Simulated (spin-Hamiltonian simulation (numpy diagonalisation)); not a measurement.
# A nitrogen-centred radical: a simulated EPR spectrum

A spin Hamiltonian for a nitrogen-centred radical, solved numerically at 9.3 GHz and averaged over a powder, gives this EPR spectrum. It is a simulation with set parameters, not a fit to a sample.

| parameter | value |
| --- | --- |
| electron spin S | 1/2 |
| g along x, y, z | 2.0083, 2.0042, 2.0022 |
| A(¹⁴N) along x, y, z (MHz) | 14.5, 14.5, 102 |
| isotopes | natural |
| microwave frequency (GHz) | 9.3 |
| line width, peak to peak (mT) | 1.5 |

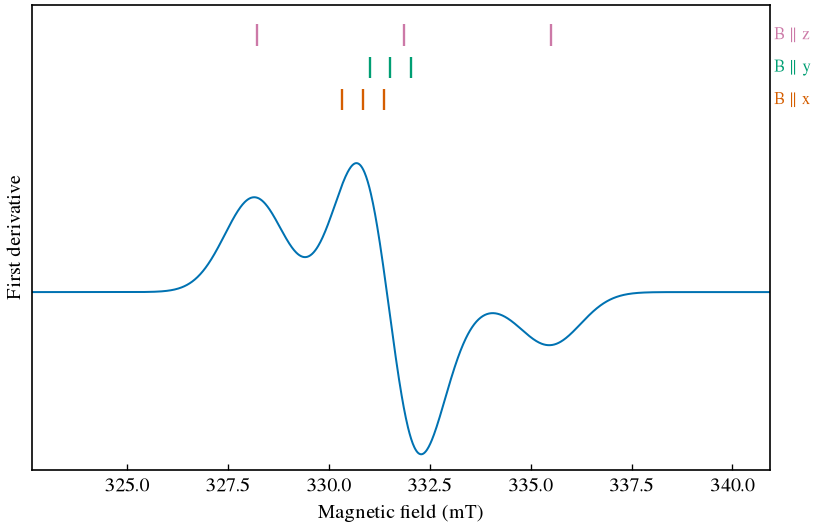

The marks above the curve show where single crystallites absorb with the field along the named axis, the nucleus included.

## Questions

1. How do the three marks for a field along z give the size of the hyperfine constant?

## Answers

1. They run from 328.2 to 335.5 mT, 3.64 mT a step. With g = 2.002, |A| = g μ_B ΔB / h = 102 MHz.
